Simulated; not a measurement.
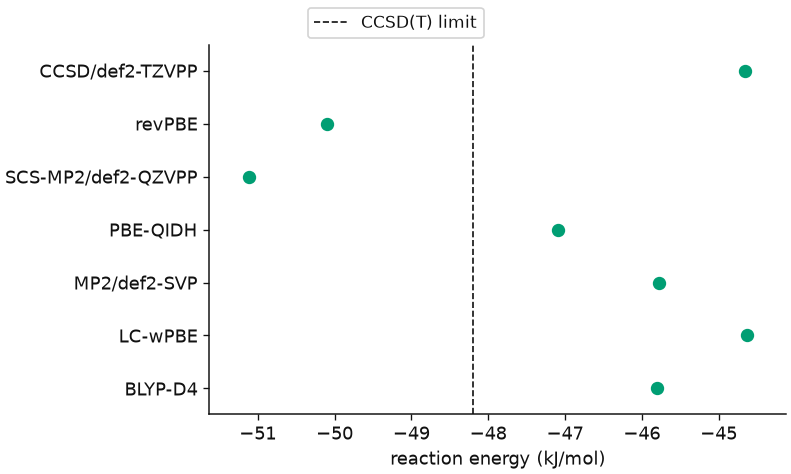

Electronic reaction energy of CH₄F₂Si (C[SiH](F)F) + CF₃ (F[C](F)F) [doublet] → CH₃F₂Si (C[Si](F)F) [doublet] + CHF₃ (FC(F)F) (SMILES in brackets) at several levels (functionals in def2-TZVPP unless a basis is named), isolated molecules at PBE0-D4 triple-zeta geometries, minima by their frequencies, no zero-point or thermal terms. The line is frozen-core CCSD(T) at the basis limit (MP2 extrapolated from triple and quadruple zeta, plus CCSD(T) less MP2 in a smaller set). PBE-QIDH holds a correlation term that converges slowly with the basis, so part of the distance to the limit is basis error. No dispersion term is added to revPBE, PBE-QIDH and LC-wPBE. The distance of CCSD/def2-TZVPP, SCS-MP2/def2-QZVPP and MP2/def2-SVP to the limit includes basis error.

**What do zero-point energy and temperature add?**

Zero-point change 9.8 kJ/mol; at 298.15 K and 1 bar the CCSD(T) limit plus thermal terms gives an enthalpy of reaction of −38.5 and a free energy of −38.6 kJ/mol (harmonic PBE0-D4 modes, ideal gas).

**What range do the values span, the line included?**

From −51.1 kJ/mol (SCS-MP2/def2-QZVPP) to −44.6 kJ/mol (LC-wPBE).
